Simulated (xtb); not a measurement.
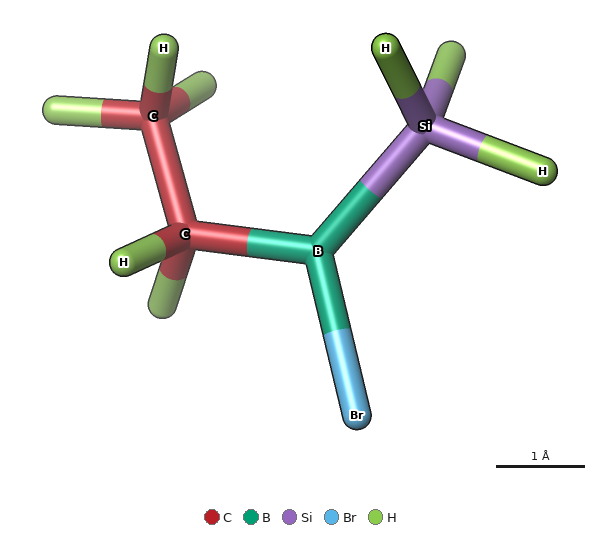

*The structure as given in the input (stick view, seen at a tilt).*

Bond lengths as drawn: B–Br 1.96 Å, B–C 1.58 Å, B–Si 1.89 Å, C–C 1.45 Å, C–H 1.10 to 1.20 Å and H–Si 1.45 to 1.50 Å.

## Geometry relaxation, with input and output: C2H8BBrSi (part 1 of 3)

C2H8BBrSi, computed with GFN2-xTB (xtb 6.7.1).

**Input (geo.gen)**
```
13 C
 C B Si Br H
   1  1     -1.53067700     -0.43986500     -0.10534300
   2  1     -0.31800000     -0.83358500     -0.79844900
   3  2      0.99318400     -0.03671000     -0.41108400
   4  3      1.12556300      1.16104500      1.04618700
   5  4      2.54840400     -0.53830200     -1.50122800
   6  5     -1.48437300     -0.54651100      0.98841200
   7  5     -2.42564100     -1.05822200     -0.41851300
   8  5     -1.84020900      0.61867700     -0.32221000
   9  5     -0.47718500     -0.78817900     -1.98410800
  10  5     -0.17602500     -1.92072000     -0.65757600
  11  5      0.23884500      2.33882600      0.95156900
  12  5      2.50187900      1.74968000      1.15100000
  13  5      0.88205300      0.50070400      2.31826500
```

**File input.inp**
```
$scc
   broydamp=0.1
$end
```

Hardware: 1 thread of Arm Neoverse N1, 16 GiB of memory available, shared host.

Command:
```bash
xtb --ohess -I input.inp --uhf 0 -- geo.gen > xtb.out 2> xtb.err
```

**Log**
```
* xtb version 6.7.1
   ID    Z sym.   atoms
    1    6 C      1, 2
    2    5 B      3
    3   14 Si     4
    4   35 Br     5
    5    1 H      6-13

           -------------------------------------------------
          |                Calculation Setup                |
           -------------------------------------------------

          program call               : xtb --ohess -I input.inp --uhf 0 -- geo.gen
          coordinate file            : geo.gen
          omp threads                :                     1

           -------------------------------------------------
          |                 G F N 2 - x T B                 |
           -------------------------------------------------

      * Hamiltonian:
        H0-scaling (s, p, d)           1.850000    2.230000    2.230000
        zeta-weighting                 0.500000
      * Dispersion:
        s8                             2.700000
        a1                             0.520000
        a2                             5.000000
        s9                             5.000000
      * Repulsion:
        kExp                           1.500000    1.000000
        rExp                           1.000000
      * Coulomb:
        alpha                          2.000000
        third order                    shell-resolved
        anisotropic                    true
        a3                             3.000000
        a5                             4.000000
        cn-shift                       1.200000
        cn-exp                         4.000000
        max-rad                        5.000000

          ...................................................
          :                      SETUP                      :
          :.................................................:
          :  # basis functions                  40          :
          :  # atomic orbitals                  38          :
          :  # shells                           20          :
          :  # electrons                        30          :
          :  max. iterations                   250          :
          :  Hamiltonian                  GFN2-xTB          :
          :  restarted?                      false          :
          :  GBSA solvation                  false          :
          :  PC potential                    false          :
          :  electronic temp.          300.0000000     K    :
          :  accuracy                    1.0000000          :
          :  -> integral cutoff          0.2500000E+02      :
          :  -> integral neglect         0.1000000E-07      :
          :  -> SCF convergence          0.1000000E-05 Eh   :
          :  -> wf. convergence          0.1000000E-03 e    :
          :  Broyden damping             0.1000000          :
          :  net charge                          0          :
          :  unpaired electrons                  0          :
          ...................................................

 iter      E             dE          RMSdq      gap      omega  full diag
   1    -15.2394313 -0.152394E+02  0.615E+00    3.78       0.0  T
   2    -15.3993210 -0.159890E+00  0.538E+00    3.34       1.0  T
   3    -15.5311011 -0.131780E+00  0.439E+00    2.33       1.0  T
   4    -15.4526157  0.784854E-01  0.332E+00    3.15       1.0  T
   5    -15.5408115 -0.881957E-01  0.144E+00    2.63       1.0  T
   6    -15.5307969  0.100146E-01  0.134E+00    2.83       1.0  T
   7    -15.5438909 -0.130940E-01  0.101E+00    2.66       1.0  T
   8    -15.5326638  0.112270E-01  0.122E+00    2.37       1.0  T
   9    -15.5440091 -0.113452E-01  0.360E-01    2.55       1.0  T
  10    -15.5446272 -0.618111E-03  0.256E-01    2.61       1.0  T
  11    -15.5446699 -0.427168E-04  0.228E-01    2.63       1.0  T
  12    -15.5447672 -0.973169E-04  0.128E-01    2.60       1.0  T
  13    -15.5446550  0.112212E-03  0.974E-02    2.58       1.0  T
  14    -15.5447760 -0.121013E-03  0.621E-02    2.62       1.0  T
  15    -15.5448033 -0.272904E-04  0.375E-02    2.62       1.0  T
  16    -15.5448152 -0.119274E-04  0.171E-02    2.61       1.6  T
  17    -15.5448176 -0.239232E-05  0.930E-03    2.61       3.0  T
  18    -15.5448172  0.469483E-06  0.959E-03    2.61       2.9  T
  19    -15.5448183 -0.115443E-05  0.335E-03    2.61       8.3  T
  20    -15.5448184 -0.967275E-07  0.187E-03    2.61      14.8  T
  21    -15.5448184 -0.347224E-08  0.944E-04    2.61      29.4  T
  22    -15.5448184 -0.477290E-08  0.689E-04    2.61      40.2  T

   *** convergence criteria satisfied after 22 iterations ***

         #    Occupation            Energy/Eh            Energy/eV
      -------------------------------------------------------------
         1        2.0000           -0.8290725             -22.5602
       ...           ...                  ...                  ...
         9        2.0000           -0.4518510             -12.2955
        10        2.0000           -0.4426614             -12.0454
        11        2.0000           -0.4388833             -11.9426
        12        2.0000           -0.4270995             -11.6220
        13        2.0000           -0.4239730             -11.5369
        14        2.0000           -0.4230820             -11.5126
        15        2.0000           -0.3898263             -10.6077 (HOMO)
        16                         -0.2939375              -7.9984 (LUMO)
        17                         -0.1979446              -5.3863
        18                         -0.1670481              -4.5456
        19                         -0.1571762              -4.2770
        20                         -0.1057995              -2.8789
       ...                                ...                  ...
        38                          0.7880275              21.4433
      -------------------------------------------------------------
                  HL-Gap            0.0958887 Eh            2.6093 eV
             Fermi-level           -0.3418819 Eh           -9.3031 eV

 SCC (total)                   0 d,  0 h,  0 min,  0.016 sec
 SCC setup                      ...        0 min,  0.000 sec (  0.607%)
 Dispersion                     ...        0 min,  0.000 sec (  0.441%)
 classical contributions        ...        0 min,  0.000 sec (  0.090%)
 integral evaluation            ...        0 min,  0.001 sec (  9.067%)
 iterations                     ...        0 min,  0.011 sec ( 68.989%)
 molecular gradient             ...        0 min,  0.003 sec ( 20.027%)
 printout                       ...        0 min,  0.000 sec (  0.683%)

         :::::::::::::::::::::::::::::::::::::::::::::::::::::
         ::                     SUMMARY                     ::
         :::::::::::::::::::::::::::::::::::::::::::::::::::::
         :: total energy             -15.403143668752 Eh    ::
         :: gradient norm              0.124555550008 Eh/a0 ::
         :: HOMO-LUMO gap              2.609265599146 eV    ::
         ::.................................................::
         :: SCC energy               -15.544795606991 Eh    ::
         :: -> isotropic ES            0.033608153199 Eh    ::
         :: -> anisotropic ES          0.004942185253 Eh    ::
         :: -> anisotropic XC         -0.000320058682 Eh    ::
         :: -> dispersion             -0.008711922286 Eh    ::
         :: repulsion energy           0.141651938239 Eh    ::
         :: add. restraining           0.000000000000 Eh    ::
         :: total charge              -0.000000000000 e     ::
         :::::::::::::::::::::::::::::::::::::::::::::::::::::

      -----------------------------------------------------------
     |                   =====================                   |
     |                        A N C O P T                        |
     |                   =====================                   |
     |               Approximate Normal Coordinate               |
     |                Rational Function Optimizer                |
      -----------------------------------------------------------

          ...................................................
          :                      SETUP                      :
          :.................................................:
          :   optimization level            normal          :
          :   max. optcycles                   200          :
          :   ANC micro-cycles                  20          :
          :   degrees of freedom                33          :
          :.................................................:
          :   RF solver                   davidson          :
          :   write xtbopt.log                true          :
          :   linear?                        false          :
          :   energy convergence         0.5000000E-05 Eh   :
          :   grad. convergence          0.1000000E-02 Eh/α :
          :   maximum RF displ.          1.0000000          :
          :   Hlow (freq-cutoff)         0.1000000E-01      :
          :   Hmax (freq-cutoff)         5.0000000          :
          :   S6 in model hess.         20.0000000          :
          ...................................................

generating ANC from exact Hessian ...
Using Lindh-Hessian (1995)
 Shifting diagonal of input Hessian by    9.6538080193759486E-003
 Lowest  eigenvalues of input Hessian
    0.000000    0.000000    0.000000    0.000000    0.000000    0.000000
    0.010000    0.011413    0.012263    0.012835    0.017400    0.020432
    0.021806    0.025414    0.027762    0.033229    0.034072    0.044926
 Highest eigenvalues
    0.727166    0.843409    0.938465    1.057207    1.070306    1.386787

........................................................................
.............................. CYCLE    1 ..............................
........................................................................

 iter      E             dE          RMSdq      gap      omega  full diag
   1    -15.5448184 -0.155448E+02  0.101E-04    2.61       0.0  T
   2    -15.5448184 -0.515143E-10  0.788E-05    2.61     352.0  T
   3    -15.5448184 -0.188933E-10  0.596E-05    2.61     465.1  T
     SCC iter.                  ...        0 min,  0.002 sec
     gradient                   ...        0 min,  0.003 sec
 * total energy  :   -15.4031437 Eh     change       -0.5183333E-08 Eh
   gradient norm :     0.1245584 Eh/α   predicted     0.0000000E+00 (-100.00%)
   displ. norm   :     0.2112300 α      lambda       -0.1782655E-01
   maximum displ.:     0.0946153 α      in ANC's #28, #10, #33, ...

........................................................................
.............................. CYCLE    2 ..............................
........................................................................

 iter      E             dE          RMSdq      gap      omega  full diag
   1    -15.5610247 -0.155610E+02  0.443E-01    2.67       0.0  T
   2    -15.5611074 -0.827113E-04  0.397E-01    2.67       1.0  T
   3    -15.5611172 -0.983477E-05  0.183E-01    2.69       1.0  T
   4    -15.5611961 -0.788402E-04  0.471E-02    2.68       1.0  T
   5    -15.5612020 -0.595522E-05  0.362E-02    2.68       1.0  T
   6    -15.5612037 -0.169822E-05  0.304E-02    2.68       1.0  T
   7    -15.5612043 -0.626864E-06  0.158E-02    2.68       1.8  T
   8    -15.5612048 -0.428669E-06  0.108E-02    2.68       2.6  T
   9    -15.5612048 -0.644603E-07  0.874E-03    2.68       3.2  T
  10    -15.5612050 -0.207277E-06  0.485E-03    2.68       5.7  T
  11    -15.5612051 -0.295664E-07  0.168E-03    2.68      16.5  T
  12    -15.5612051 -0.555591E-08  0.127E-03    2.68      21.9  T
  13    -15.5612051 -0.518039E-08  0.758E-04    2.68      36.6  T
  14    -15.5612051 -0.869150E-09  0.345E-04    2.68      80.3  T
     SCC iter.                  ...        0 min,  0.007 sec
     gradient                   ...        0 min,  0.003 sec
 * total energy  :   -15.4151490 Eh     change       -0.1200537E-01 Eh
   gradient norm :     0.0496070 Eh/α   predicted    -0.9310969E-02 ( -22.44%)
   displ. norm   :     0.1418061 α      lambda       -0.4569612E-02
   maximum displ.:     0.0666244 α      in ANC's #28, #5, #13, ...

........................................................................
.............................. CYCLE    3 ..............................
........................................................................

 iter      E             dE          RMSdq      gap      omega  full diag
   1    -15.5707755 -0.155708E+02  0.275E-01    2.73       0.0  T
   2    -15.5708296 -0.540717E-04  0.245E-01    2.74       1.0  T
   3    -15.5708700 -0.404116E-04  0.138E-01    2.75       1.0  T
   4    -15.5708896 -0.196353E-04  0.534E-02    2.74       1.0  T
   5    -15.5708968 -0.715522E-05  0.417E-02    2.74       1.0  T
   6    -15.5708985 -0.166633E-05  0.374E-02    2.74       1.0  T
   7    -15.5709002 -0.170140E-05  0.216E-02    2.74       1.3  T
   8    -15.5709013 -0.117830E-05  0.120E-02    2.74       2.3  T
   9    -15.5709014 -0.727491E-07  0.913E-03    2.74       3.0  T
  10    -15.5709017 -0.252644E-06  0.294E-03    2.74       9.4  T
  11    -15.5709017 -0.755689E-08  0.119E-03    2.74      23.4  T
  12    -15.5709017 -0.225040E-08  0.802E-04    2.74      34.6  T
  13    -15.5709017 -0.224687E-08  0.377E-04    2.74      73.6  T
     SCC iter.                  ...        0 min,  0.006 sec
     gradient                   ...        0 min,  0.003 sec
 * total energy  :   -15.4170923 Eh     change       -0.1943212E-02 Eh
   gradient norm :     0.0111599 Eh/α   predicted    -0.2330749E-02 (  19.94%)
   displ. norm   :     0.0911633 α      lambda       -0.4368252E-03
   maximum displ.:     0.0611386 α      in ANC's #5, #7, #4, ...

........................................................................
.............................. CYCLE    4 ..............................
........................................................................

 iter      E             dE          RMSdq      gap      omega  full diag
   1    -15.5681463 -0.155681E+02  0.113E-01    2.72       0.0  T
   2    -15.5681473 -0.982781E-06  0.102E-01    2.72       1.0  T
   3    -15.5681471  0.120314E-06  0.281E-02    2.72       1.0  T
   4    -15.5681493 -0.219390E-05  0.167E-02    2.72       1.7  T
   5    -15.5681496 -0.225946E-06  0.135E-02    2.72       2.1  T
   6    -15.5681496 -0.252613E-07  0.107E-02    2.72       2.6  T
   7    -15.5681499 -0.261643E-06  0.642E-03    2.72       4.3  T
   8    -15.5681499 -0.541815E-07  0.335E-03    2.72       8.3  T
   9    -15.5681499 -0.212828E-07  0.246E-03    2.72      11.3  T
  10    -15.5681499 -0.170151E-07  0.156E-03    2.72      17.8  T
  11    -15.5681499 -0.258832E-08  0.413E-04    2.72      67.2  T
  12    -15.5681499 -0.146054E-09  0.239E-04    2.72     115.9  T
     SCC iter.                  ...        0 min,  0.006 sec
     gradient                   ...        0 min,  0.003 sec
 * total energy  :   -15.4172948 Eh     change       -0.2025624E-03 Eh
   gradient norm :     0.0032293 Eh/α   predicted    -0.2202278E-03 (   8.72%)
   displ. norm   :     0.0285502 α      lambda       -0.4117233E-04
   maximum displ.:     0.0143735 α      in ANC's #5, #7, #4, ...
```

Timing: the xtb run behind this (13 atoms in its input) took 0.77 s of wall time on one thread of Arm Neoverse N1. The machine was shared with other jobs, which can slow a run.
